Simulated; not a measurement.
## Te2W monolayer (1T): modes against uniaxial strain along a, the zigzag direction, with the width clamped

Aim: how do the optical modes of Te2W monolayer (1T) shift and split under this strain?

Calculated with an electronic-structure code; DFT LDA, scalar-relativistic, plane waves, PAW; PAW set soft_1.

**1. Set-up**

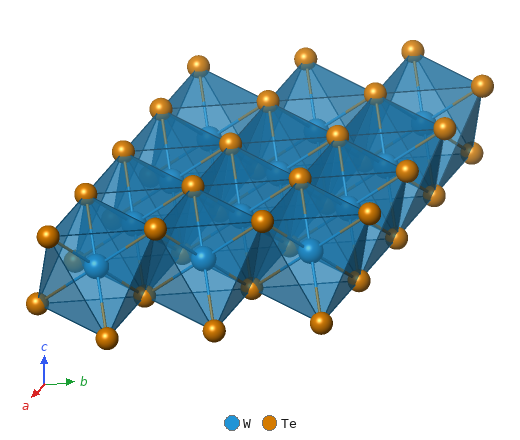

The starting structure, seen from a free direction (tungsten blue, tellurium orange). 3×2×1 cells are drawn. Some periodic images of atoms are drawn too.

The cell holds 3 atoms: 1 W and 2 Te. Cell: a = 3.530 Å, b = 3.530 Å, c = 30.424 Å, α = 90.0°, β = 90.0°, γ = 120.0°. Vacuum lies along c. The height across the vacuum is the one that the program set for its solve, not the one typed.

**2. A rough relaxation first**

The start is far from rest, so a relaxation with loose tolerances brings it close first. The program lengthens the typed cell of 20.0 Å along the normal to 30.4 Å, as its cut-off of the electrostatics needs, and moves no atom.

File input.yaml:

```yaml
crystal:
  lattice:
    - [3.53, 0.0, 0.0]
    - [-1.765, 3.05707, 0.0]
    - [0.0, 0.0, 20.0]
  atoms:
    - { symbol: W, position: [0.0, 0.0, 0.5] }
    - { symbol: Te, position: [0.333333, 0.666667, 0.5828] }
    - { symbol: Te, position: [0.666667, 0.333333, 0.4172] }
  periodic: [true, true, false]
kpoints:
  mp_grid: { grid: [6, 6, 1] }
hamiltonian:
  xc: lda
  pseudopotentials: { kind: paw, paw: { folder: soft_1 }, xc_functional: pbe }
scf:
  occupations: { method: gaussian, width: 0.1 }
output:
  forces: true
  stress: true
  eigenvalues: true
relax:
  adjacent_minimum: "off"
  f_tol: 0.05
  max_steps: 80
  cell: { stress_2d_tol: 0.02 }
```

On the command line:

```
dft run input.yaml --threads 4 --pin off --max-ram 16384MiB --backend cpu --events-out ev --progress --plain --runs-dir out
```

Numbers of over 12 decimals in the logs are rounded to 6 here.

The program printed:

```text
[...]
F+E_penalty+E_count = -23784.82160765 eV   max|allowed force component| = 8.976e-4 eV/Å   (the final SCF, on the basis selected at the relaxed cell)
  cell:  # Å, volume = 307.5658 Å³
    - [3.416611, 0.0, 0]
    - [-1.708305, 2.958872, 0]
    - [0, 0, 30.424]
  atoms:
    - { symbol: W, position: [0, 0, 0.328688] }
    - { symbol: Te, position: [0.333333, 0.666667, 0.389699] }
    - { symbol: Te, position: [0.666667, 0.333333, 0.267677] }
[key lines of the parts left out:]
SCF converged after 7 iterations
Free energy (F): -23784.821608 eV
Fermi energy:    -4.097239 eV
P = ½ c Tr σ = -0.0132 N/m
```

The job ended after 7.3 s (4 threads of Arm Neoverse V2, shared host; peak memory 0.56 GiB).

Relaxation path:

```
step  energy less that of the first step (eV)  largest force component (eV/Å)  volume (Å³)
   1                                   0.0000                          2.0110       328.32
   2                                  -0.2289                          0.6631       329.89
   3                                  -0.3343                          0.1841       311.19
   4                                  -0.3393                          0.0223       306.95
   5                                  -0.3393                          0.0006       307.57
  6*                                  -0.3378                          0.0009       307.57
```

Relaxation steps marked * repeat the geometry before them on a plane-wave basis chosen anew for their cell, so energy and pressure can jump there.

The run keeps the 12 symmetry operations that it works with, so distortions that break them were not tested.

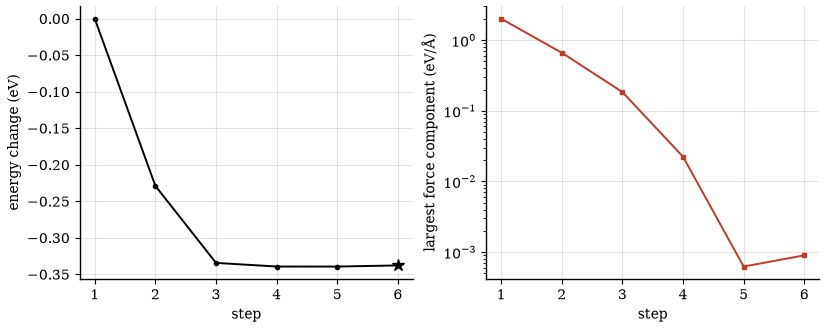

Energy and largest force along the relaxation. Stars mark steps on a basis chosen anew.

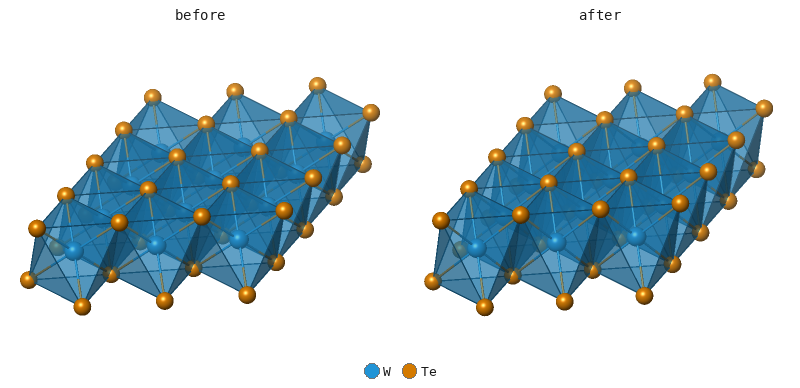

The structure before and after the relaxation, drawn at the same scale.

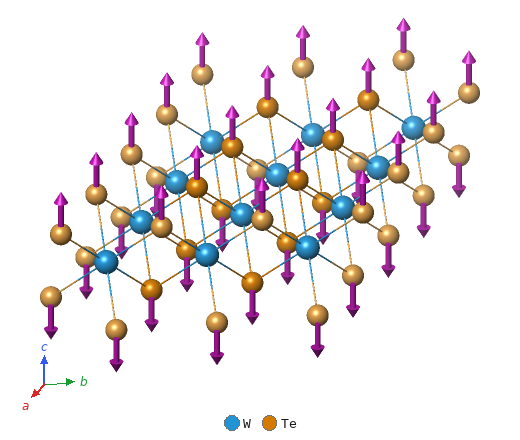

Displacements in the relaxation, exaggerated, measured against the changing cell; the longest in the cell stands for 0.20 Å. 3×2×1 cells are drawn. Some periodic images of atoms are drawn too.

```
cell as run  before  after  change
      a (Å)   3.530  3.417  -3.2 %
      b (Å)   3.530  3.417  -3.2 %
```

The atoms that moved most (Å, along periodic axes as changes of fractional coordinates times the final cell, across vacuum about the mean position):

| atom | dx | dy | dz | length |
| --- | --- | --- | --- | --- |
| Te3 | 0.000 | 0.000 | -0.200 | 0.200 |
| Te2 | 0.000 | 0.000 | 0.200 | 0.200 |

The relaxed structure:

```
W Te
1.0
     3.41661    0.00000    0.00000
    -1.70831    2.95887    0.00000
     0.00000    0.00000   30.42400
W Te
1 2
Direct
  0.00000 0.00000 0.32869
  0.33333 0.66667 0.38970
  0.66667 0.33333 0.26768
```

Numbers from this step:

```yaml
gap_on_the_k_mesh: 0 eV
area_per_atom: 3.37 Å²
```

The relaxation ends with a largest force component of 9.0e-4 eV/Å.

**3. Bringing the structure to rest**

The cell and atoms are relaxed, since residual forces and stress would shift the frequencies.

File input.yaml:

```yaml
crystal:
  lattice:
    - [3.4166109534, 0.0, 0.0]
    - [-1.7083054767, 2.9588718805, 0.0]
    - [0.0, 0.0, 30.424]
  atoms:
    - { symbol: W, position: [0.0, 0.0, 0.328687878] }
    - { symbol: Te, position: [0.3333333333, 0.6666666667, 0.3896989849] }
    - { symbol: Te, position: [0.6666666667, 0.3333333333, 0.2676767711] }
  periodic: [true, true, false]
kpoints:
  mp_grid: { grid: [15, 15, 1] }
hamiltonian:
  xc: lda
  pseudopotentials: { kind: paw, paw: { folder: soft_1 }, xc_functional: pbe }
scf:
  occupations: { method: gaussian, width: 0.1 }
output:
  forces: true
  stress: true
  eigenvalues: true
  write_density: true
  write_potential: true
  elf: true
  volumetric_format: npy
relax:
  adjacent_minimum: "off"
  f_tol: 0.005
  max_steps: 80
  cell: { stress_2d_tol: 0.02 }
```

The program printed:

```text
[...]
Crystal: 3 atoms, lattice volume = 307.566 Å³
Basis set: ecut = 420 eV, 5981 PW (Γ)
Bands: 28, of which v1, the nominal top of the filled ones, is band 23 counted from 1 (22 counted from 0)
Symmetry: 12 space group operations
[...]
k-points: 27 of 225
[...]
SCF iter   1: F=—  HF=-23785.402847 eV  |F-HF|=—  |Δ(HF+E_count)|=         —  Δρ=1.50e-2  dr2=3.61e0  ethr=3.10e-3  ⟨swp⟩=16.9  Hψ=6096  notcnv=0
[...]
SCF iter   8: F=-23784.811543 eV  HF=-23784.811543 eV  |F-HF|=3.85e-9  |Δ(HF+E_count)|=   7.26e-8  Δρ=1.96e-6  dr2=1.18e-8  ethr=2.17e-10  ⟨swp⟩=23.3  Hψ=9529  notcnv=0
SCF 1 converged in 8 iterations: F = -23784.811543 eV  dr2 = 1.18e-8
[...]
relax step   1: F+E_penalty+E_count = -23784.81154330 eV  Δ(F+E_penalty+E_count) = +0.000e0 eV  max|allowed force component| = 6.938e-4 eV/Å  Δτ_max = 0.0000 Å  P = -0.061 N/m  Ω = 307.566 Å³  fix = [c, alpha, beta]  reactions: c -0.000 N/m  (8 SCF iters, dr2 threshold 1.00e-7 eV, accepted)
Crystal: 3 atoms, lattice volume = 307.126 Å³
[...]
SCF iter   6: F=-23784.811600 eV  HF=-23784.811600 eV  |F-HF|=8.37e-11  |Δ(HF+E_count)|=  6.91e-11  Δρ=7.55e-8  dr2=3.18e-11  ethr=2.57e-12  ⟨swp⟩=9.8  Hψ=5532  notcnv=0
SCF 2 converged in 6 iterations: F = -23784.811600 eV  dr2 = 3.18e-11
relax step   2: F+E_penalty+E_count = -23784.81159977 eV  Δ(F+E_penalty+E_count) = -5.647e-5 eV  max|allowed force component| = 1.619e-3 eV/Å  Δτ_max = 0.0010 Å  P = +0.018 N/m  Ω = 307.126 Å³  energy of the carried Pulay correction = +3.620e-5 eV  fix = [c, alpha, beta]  reactions: c +0.000 N/m  (6 SCF iters, dr2 threshold 4.97e-9 eV, accepted)
[...]
SCF iter   1: F=—  HF=-23784.811575 eV  |F-HF|=—  |Δ(HF+E_count)|=         —  Δρ=1.11e-6  dr2=1.44e-9  ethr=8.13e-8  ⟨swp⟩=6.9  Hψ=9502  notcnv=0
eigensolver tolerance schedule: the retry pair's looser diagonalisation over-reported the residual by 25884.99 of it (diagonalisation noise at 2.11 of the residual, at the tolerance the schedule requests for it); recorded, not acted on — ethr = c·dr2/N_el stays at c = 1.0e-1
SCF iter   2: F=—  HF=-23784.811566 eV  |F-HF|=—  |Δ(HF+E_count)|=   9.73e-6  Δρ=8.40e-7  dr2=3.05e-9  ethr=3.14e-12  ⟨swp⟩=7.0  Hψ=3250  notcnv=0
[...]
SCF iter   7: F=-23784.811566 eV  HF=-23784.811566 eV  |F-HF|=4.37e-11  |Δ(HF+E_count)|=  1.82e-11  Δρ=4.91e-9  dr2=2.78e-13  ethr=1.00e-12  ⟨swp⟩=7.0  Hψ=3317  notcnv=0
SCF 3 converged in 7 iterations: F = -23784.811566 eV  dr2 = 2.78e-13
relax step   3: F+E_penalty+E_count = -23784.81156574 eV  Δ(F+E_penalty+E_count) = +3.403e-5 eV  max|allowed force component| = 1.631e-3 eV/Å  Δτ_max = 0.0000 Å  P = +0.018 N/m  Ω = 307.126 Å³  fix = [c, alpha, beta]  reactions: c +0.000 N/m  stress off target by 1.84e-2 N/m on what of the cell is left free  SCF on the basis re-selected at this cell (its energy is not comparable with the rows above)  (7 SCF iters)
[...]
WARN: The output density's exchange-correlation potential varies sharply where the density is thin. Do not read a vacuum level from v_tot or v_xc, or from such a field of the output density. On a cell that repeats whose density bears no net charge and no dipole along the vacuum's axis use v_es (v_loc + v_h of the components); under efield.dipole_correction with no amplitude use v_es + v_field, which holds any externa [...]
SCF converged after 7 iterations
Free energy (F): -23784.811566 eV
[...]
Internal energy: -23784.809081 eV  (E = F + TS)
E sigma→0 (E₀):  -23784.810323 eV
Entropy (-TS):   -0.002485 eV (-0.828 meV/atom)
Fermi energy:    -4.253216 eV
[...]
--- Forces (eV/Å), atoms counted from 1 ---
  atom   1  W      0.00000000     0.00000000     0.00000000
  atom   2  Te     0.00000000     0.00000000     0.00163070
  atom   3  Te    -0.00000000     0.00000000    -0.00163070
  max |Σ_I F_I| component: 0.00e0 eV/Å
--- 2D stress c σ (N/m, compression-positive) ---
        0.018374       0.000000       0.000000
        0.000000       0.018374       0.000000
        0.000000       0.000000       0.000000
  P = ½ c Tr σ = 0.0184 N/m
--- Band table (eV; the first three rows and the last of 27) ---
  k-point 0: bands = [... 19 lower, -6.8537, -5.8462, -4.8999, -4.8999, -2.6950, -2.6950, -0.9052 (-0.9062°), -0.5682, ... 1 higher]
  k-point 1: bands = [... 19 lower, -6.7289, -5.8468, -5.0634, -5.0147, -3.0148, -2.6449, -0.7867 (-0.7877°), -0.7612, ... 1 higher]
  k-point 2: bands = [... 19 lower, -6.6562, -6.0059, -5.4701, -5.2559, -3.4980, -2.5947, -1.6070 (-1.6070°), -0.5859, ... 1 higher]
  k-point 26: bands = [... 19 lower, -8.4155, -7.6475, -7.6475, -4.0497, -4.0497, -3.4514, -1.3546, -1.3546, ... 1 higher]
  ° read free of the cell's end (the report's vacuum.weakly_bound_levels)
--- Relaxed structure (2 steps of the walk, 2 accepted, 1 SCFs on fresh bases) ---
[...]
cell:  # Å, volume = 307.1264 Å³
    - [3.414170, 0.0, 0]
    - [-1.707085, 2.956758, 0]
    - [0, 0, 30.424]
  atoms:
    - { symbol: W, position: [0, 0, 0.328688] }
    - { symbol: Te, position: [0.333333, 0.666667, 0.389732] }
    - { symbol: Te, position: [0.666667, 0.333333, 0.267644] }
```

It took 13 s on 4 threads; peak memory 0.68 GiB; 50 s of CPU time.

Little changed from the start: no atom moved by 0.005 Å and no cell edge by 0.1 %.

Numbers from this step:

- area per atom: 3.365 Å²

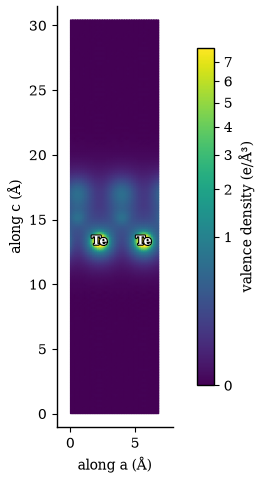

Valence density in the ac plane at fractional y = 0.333, with atoms of Te within 0.2 Å of it. It is the smooth field of the valence electrons, not physical close to the nuclei. The colour scale is stretched toward low values.

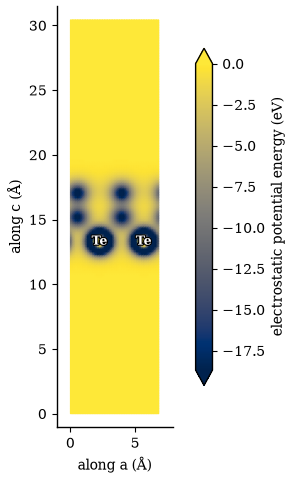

Electrostatic potential energy in the ac plane at fractional y = 0.333, with atoms of Te within 0.2 Å of it. With pseudopotentials it is smooth inside the atoms' cores, unlike the true potential.

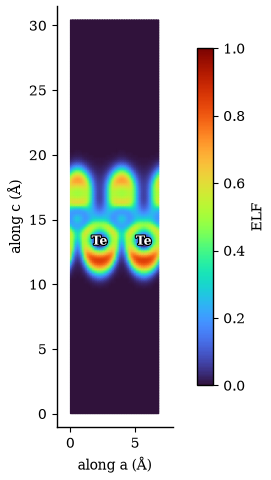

ELF in the ac plane at fractional y = 0.333, with atoms of Te within 0.2 Å of it. It is the smooth field of the valence electrons, not physical close to the nuclei.

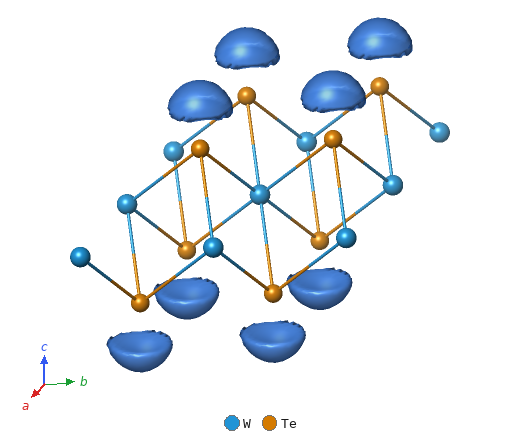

Surface of ELF = 0.77. 2×2×1 cells are drawn.

**4. Tight relaxation**

Phonons need small forces and stress, so the relaxation is finished with tight tolerances on 15×15×1 k points.

input.yaml, the sections that differ from step 3:

```yaml
crystal:
  lattice:
    - [3.4141695507, 0.0, 0.0]
    - [-1.7070847753, 2.9567575637, 0.0]
    - [0.0, 0.0, 30.424]
  atoms:
    - { symbol: W, position: [0.0, 0.0, 0.328687878] }
    - { symbol: Te, position: [0.3333333333, 0.6666666667, 0.3897318627] }
    - { symbol: Te, position: [0.6666666667, 0.3333333333, 0.2676438933] }
  periodic: [true, true, false]
scf:
  occupations: { method: methfessel_paxton, width: 0.2 }
relax:
  adjacent_minimum: "off"
  f_tol: 0.001
  max_steps: 60
  cell: { stress_2d_tol: 0.002 }
# kpoints, hamiltonian, output: as in step 3
```

The program printed:

```text
[...]
Crystal: 3 atoms, lattice volume = 307.126 Å³
Basis set: ecut = 420 eV, 5981 PW (Γ)
Bands: 28, of which v1, the nominal top of the filled ones, is band 23 counted from 1 (22 counted from 0)
Symmetry: 12 space group operations
[...]
k-points: 27 of 225
[...]
° read free of the cell's end (the report's vacuum.weakly_bound_levels)
--- Relaxed structure (3 steps of the walk, 3 accepted, 1 SCFs on fresh bases) ---
[...]
cell:  # Å, volume = 307.1653 Å³
    - [3.414386, -2.8869243390118083e-11, 0]
    - [-1.707193, 2.956945, 0]
    - [0, 0, 30.424]
  atoms:
    - { symbol: W, position: [0, 0, 0.328687878] }
    - { symbol: Te, position: [0.333333, 0.666667, 0.389729] }
    - { symbol: Te, position: [0.666667, 0.333333, 0.267647] }
[key lines of the parts left out:]
SCF converged after 8 iterations
Free energy (F): -23784.808285 eV
Fermi energy:    -4.238896 eV
P = ½ c Tr σ = 0.0001 N/m
```

It took 17 s on 4 threads; peak memory 0.68 GiB.

Little changed from the start: no atom moved by 0.005 Å and no cell edge by 0.1 %.

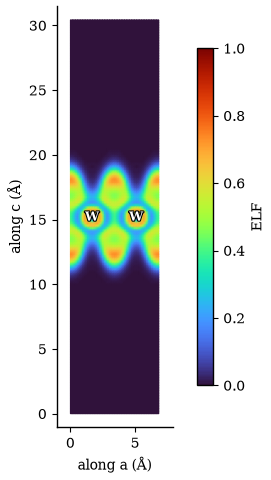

ELF in the ac plane at fractional y = 0.000, with atoms of W within 0.2 Å of it. It is the smooth field of the valence electrons, not physical close to the nuclei. The map starts off the cell's origin, so that atoms lie inside it.

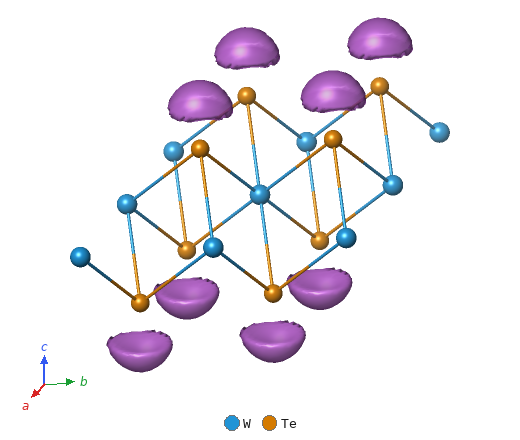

Surface of ELF = 0.77. 2×2×1 cells are drawn.

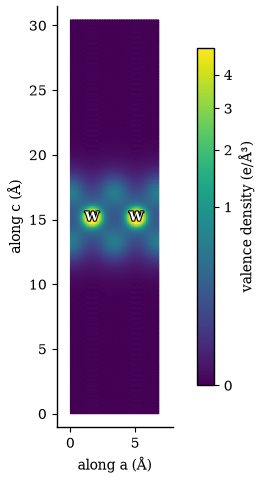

Valence density in the ac plane at fractional y = 0.000, with atoms of W within 0.2 Å of it. It is the smooth field of the valence electrons, not physical close to the nuclei. The map starts off the cell's origin, so that atoms lie inside it. The colour scale is stretched toward low values.

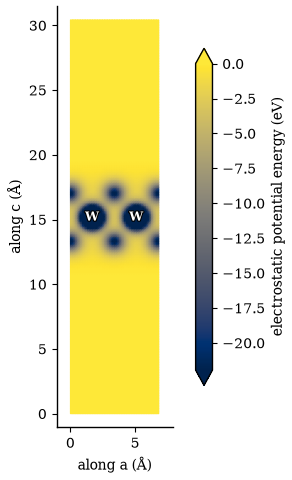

Electrostatic potential energy in the ac plane at fractional y = 0.000, with atoms of W within 0.2 Å of it. With pseudopotentials it is smooth inside the atoms' cores, unlike the true potential. The map starts off the cell's origin, so that atoms lie inside it.

The largest force component left is 0.27 meV/Å, within the tolerances set.

[end of part 1 of 3]

[Logs are printed without paths, hosts, clocks, repeated set-up lines and the standing remarks that a program may print on its own settings, such as how far it seeks lower states.]

[Hosts, paths, dates, database ids (printed as entryN), source tags and the programs' standing remarks are cut or masked in the printed files.]
